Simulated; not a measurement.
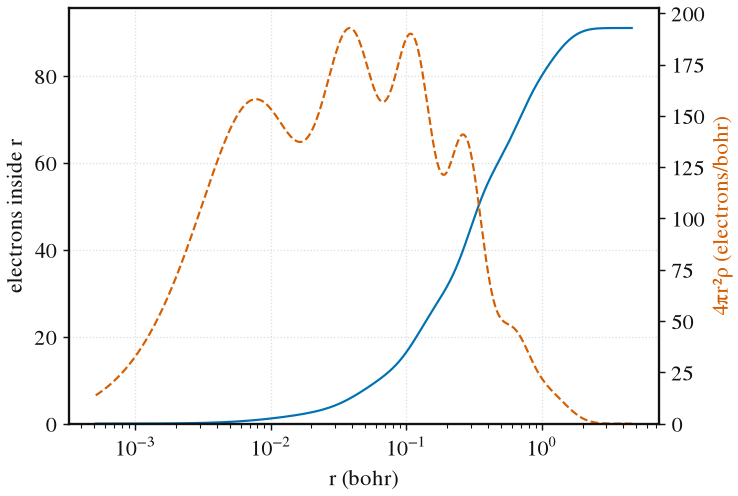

System: Cf⁷⁺ (Z = 98, 91 electrons), configuration [Rn] 5f5 (5f5/2: 5). Computed with the in-house radial solver: Dirac Kohn-Sham, exchange-only PBE, spin-unpolarised, spherical densities, finite nucleus.

```
Z 98
configuration [Rn] 5f5
relativity Dirac
functional pbe,
spin unpolarised
j_filling energy
nucleus finite rms 5.8435 fm
c 137.035999084
```

The plot shows the number of electrons inside radius r (solid) and the radial density 4πr²ρ (dashed).

Q: Read the plot.

Answer: The count levels off at 91 electrons. Half of them lie within 0.304 bohr, 90 % within 1.09 bohr and 99 % within 1.96 bohr. The radial density has minima at 0.0165, 0.0675 and 0.190 bohr, where the count stands at 2.1, 10.8 and 30.3; these part the shells that the density resolves.

Time and hardware: the run behind this needed 0.19 s of wall time on one thread (processor not recorded).
